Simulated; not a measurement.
A series of calculations on CH$_{5}$BBr

Part 1: Relaxation

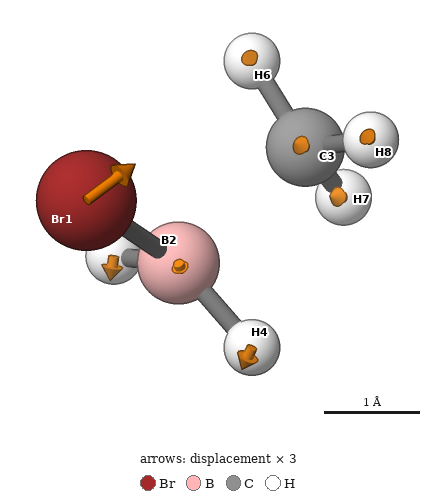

A relaxation of CH$_{5}$BBr (multiplicity 2). The starting structure is drawn; orange arrows show the displacements, 3 times their true length. The two geometries are superimposed by the best rigid fit.

The picture is a ball-and-stick view, seen from a free direction.

The run was meant to prepare an end point of a later path (reaction) calculation, from a guessed geometry; whether the relaxed structure still is that end point isn't judged here.

Theory: UKS CAM-B3LYP-D4/def2-SVP.

Input
```yaml
crystal:
  periodic: [false, false, false]
  atoms:
    - { symbol: Br, position_ang: [-1.77164, -1.637023, 0.37465] }
    - { symbol: B, position_ang: [-0.55585, -0.388269, -0.628007] }
    - { symbol: C, position_ang: [0.668663, 0.50905, 0.518877] }
    - { symbol: H, position_ang: [0.294496, -0.985867, -1.244974] }
    - { symbol: H, position_ang: [-1.128252, 0.606996, -1.002011] }
    - { symbol: H, position_ang: [0.021803, 1.072767, 1.196067] }
    - { symbol: H, position_ang: [1.225425, 1.117674, -0.196603] }
    - { symbol: H, position_ang: [1.245355, -0.295328, 0.982] }
magnetization:
  spin_polarized: true
  initial_magnetization: 1
basis:
  gaussian: { orbitals: def2-SVP }
hamiltonian:
  xc: cam_b3lyp
  dispersion: d4
relax:
  f_tol: 0.03
  max_steps: 50
output:
  orbitals: {}
```

Launched with:
```bash
dft run input.yaml --threads 4 --pin off --max-ram 5120MiB --backend cpu --events-out ev --progress --plain --runs-dir out
```

What happened in the run?

The largest move after the best rigid fit is that of Br1, 0.24 Å. By element the largest moves are Br 0.24 Å, H 0.10 Å, C 0.07 Å, B 0.06 Å. Near-neighbour distances that change, for instance: Br1–C3 3.253 → 2.970 Å, Br1–B2 2.011 → 1.951 Å, B2–C3 1.903 → 1.871 Å. Among the angles between lasting bonds that change: H4–B2–H5 125.7° → 122.6°. The energy falls by 0.064 eV in 6 accepted moves (7 points after the start). Largest force component: 0.7 eV/Å at the start, 0.014 eV/Å at the end. The line search rejected the trial step at point 4 of the run, counted from 0.

Part 2: Relaxation

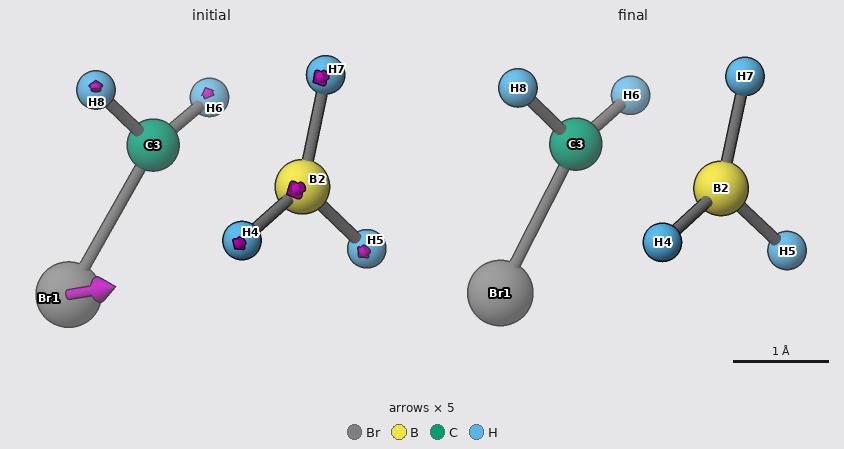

The structure of CH5BBr (multiplicity 2) before (left) and after (right) a relaxation, at one scale. The purple arrows give the displacements, magnified 5 times.

Style: ball-and-stick. Shown from a free direction.

The run was meant to prepare an end point of a later path (reaction) calculation, from a guessed geometry; whether the relaxed structure still is that end point isn't judged here.

The calculation used an electronic-structure code, UKS CAM-B3LYP-D4/def2-SVP. Set-up: collinear spin; force threshold 0.03 eV/Å; at most 50 steps.

Q: Summarise the run.

A: The energy falls by 0.060 eV in 4 geometry steps. The largest force component goes from 0.95 to 0.022 eV/Å. Br1 moves most after the best rigid fit: 0.13 Å. Largest moves by element: Br 0.13 Å, B 0.05 Å, H 0.04 Å, C 0.01 Å. Some distances before and after: Br1–B2 3.334 → 3.159 Å, Br1–C3 1.918 → 1.845 Å, B2–C3 2.088 → 2.042 Å.

Part 3: Path

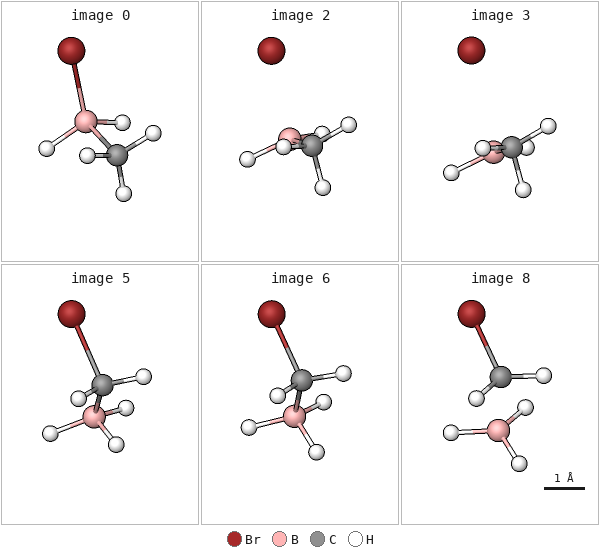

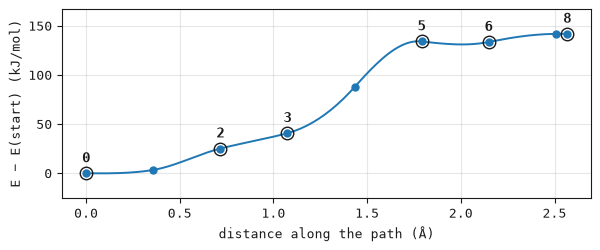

A search for the minimum-energy path of CH$_{5}$BBr (multiplicity 2) by the nudged elastic band. Images are numbered from 0 (start) to 8 (end). Style: ball-and-stick. Shown from a free direction.

Computed with an electronic-structure code, UKS CAM-B3LYP-D4/def2-SVP. Run with 7 movable images; climbing image; force threshold 0.05 eV/Å; iteration limit 60; starting path through a guess of the saddle point.

Read off the barrier and say what moves.

Answer. No barrier shows: the energy is highest at the end, and the end lies 141.9 kJ/mol above the start. Breaking: B–Br (1.95 → 3.16 Å), C–H (1.09 → 2.38 Å). Forming: B–H (2.28 → 1.21 Å), Br–C (2.97 → 1.85 Å). The band converged in 13 iterations. The largest component of the band force went from 3.8 to 0.026 eV/Å.

Wall-clock times with 8 atoms in the input: CAM-B3LYP-D4/def2-SVP relaxation (2 runs), 17 to 27 s each; CAM-B3LYP-D4/def2-SVP path search, 4.7 min. They ran on 4 threads of Arm Neoverse N1. Each time covers all that its run computed. The hosts were shared, so the times are rough. The program was a development build.
